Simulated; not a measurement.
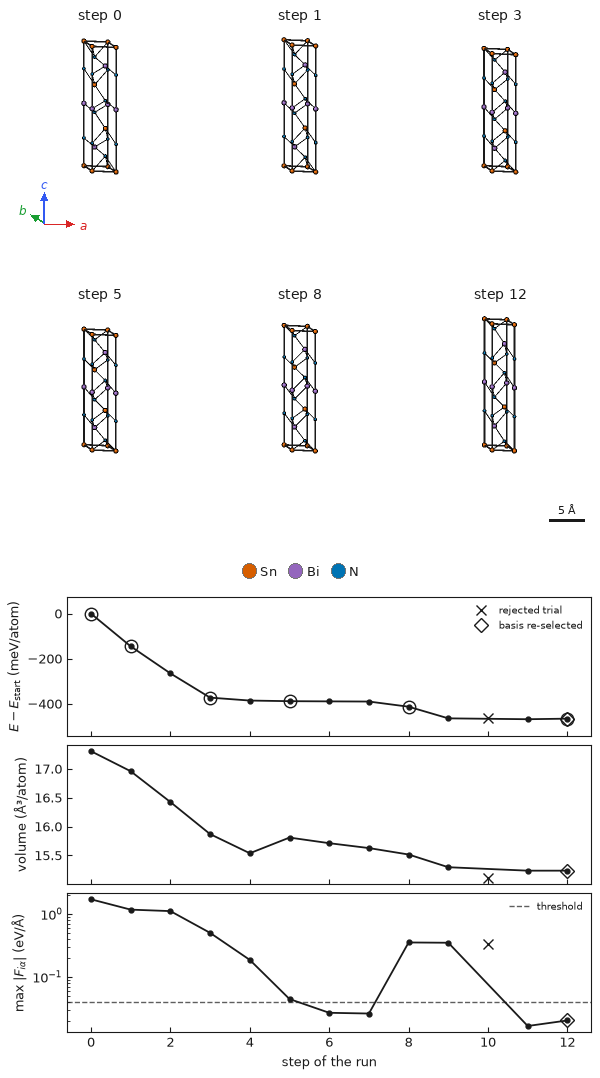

Frames of a relaxation of crystalline SnBiN$_{2}$ (built on the layered alpha-NaFeO2 type) (coarse preliminary run), marked on the history of the run. A ball-and-stick model of the conventional cell (3 times the calculation's cell), seen slightly off an axis. Lengths and directions refer to the drawn axes.

Case: layered alpha-NaFeO2 type (R-3m, No. 166).

Computed with DFT PBE, scalar-relativistic, plane waves, PAW.

Input
```yaml
crystal:
  lattice:
    - [1.78411516, 1.0300593679, 6.2781658728]
    - [-1.78411516, 1.0300593679, 6.2781658728]
    - [0.0, -2.0601187359, 6.2781658728]
  atoms:
    - { symbol: Sn, position: [0.0, 0.0, 0.0] }
    - { symbol: Bi, position: [0.5, 0.5, 0.5] }
    - { symbol: "N", position: [0.222, 0.222, 0.222] }
    - { symbol: "N", position: [0.778, 0.778, 0.778] }
basis:
  ecutwfc: 420
kpoints:
  mp_grid: { grid: [6, 6, 6] }
hamiltonian:
  xc: pbe
scf:
  occupations: { method: gaussian, width: 0.1 }
  lower_state_search: "off"
output:
  forces: true
  stress: true
  eigenvalues: true
relax:
  adjacent_minimum: "off"
  f_tol: 0.04
  max_steps: 70
  cell: { stress_tol: 0.4 }
```

Command:
```bash
dft run input.yaml --threads 1 --pin off --max-ram 2560MiB --backend cpu --events-out ev --progress --plain --runs-dir out
```

What happens along the run?

After 10 accepted moves (12 points after the start) the energy has fallen by 466 meV per atom. Largest force component: 1.7 eV/Å at the start, 0.02 eV/Å at the end. The pressure goes from 1.81 to −0.18 GPa. The line search rejected the trial step at point 10 of the run, counted from 0. At 1 point the geometry stayed and the basis and grid were re-selected for the new cell (energy shift of 2.5 meV per atom at most each time). The largest moves relative to the cell, 0.94 Å, are those of N3 and N4. N3 goes along +c. Sn and Bi stay in place. Cell: a = b 3.568 → 3.327 Å (−6.8 %), c 18.834 → 19.070 Å (+1.3 %). Volume −12.0 %. Near-neighbour distances that change, for instance: Sn1–N3 2.940 → 2.256 Å, Bi2–N3 2.309 → 2.770 Å. The space group stays R-3m (No. 166). Energy changes below include the shifts from bases selected anew. From step 0 to 1: N atoms move most (0.20 Å), volume −2.0 %, energy −145 meV per atom. From step 1 to 3: N atoms move most (0.37 Å), volume −6.4 %, energy −227 meV per atom. From step 3 to 5: N atoms move most (0.09 Å), volume −0.4 %, energy −15.8 meV per atom. From step 5 to 8: N atoms move most (0.11 Å), volume −1.9 %, energy −24.5 meV per atom. From step 8 to 12: N atoms move most (0.13 Å), volume −1.8 %, energy −53.0 meV per atom.

| step | E − E(0), meV/atom | largest force component, eV/Å | pressure, GPa | volume, Å³/atom | note |
| --- | --- | --- | --- | --- | --- |
| 0 | 0.00 | 1.7099 | 1.81 | 17.306 |  |
| 1 | -145.02 | 1.1717 | -0.29 | 16.959 |  |
| 2 | -264.99 | 1.1103 | -0.52 | 16.425 |  |
| 3 | -372.50 | 0.5009 | 0.04 | 15.870 |  |
| 4 | -385.48 | 0.1863 | 1.17 | 15.538 |  |
| 5 | -388.26 | 0.0445 | -0.78 | 15.810 |  |
| 6 | -389.15 | 0.0269 | -0.15 | 15.712 |  |
| 7 | -389.89 | 0.0262 | 0.27 | 15.628 |  |
| 8 | -412.80 | 0.3525 | -0.98 | 15.516 |  |
| 9 | -464.45 | 0.3489 | 0.19 | 15.296 |  |
| 10 | -464.76 | 0.3283 | 0.42 | 15.111 | rejected |
| 11 | -468.28 | 0.0166 | -0.02 | 15.236 |  |
| 12 | -465.80 | 0.0203 | -0.18 | 15.236 | same geometry, new basis |

Time and hardware: the PBE cell relaxation behind this (4 atoms in its input) took 42 s of wall time on one thread of Arm Neoverse V2, with a peak memory of 0.37 GiB. The host was shared, and the program was a development build.
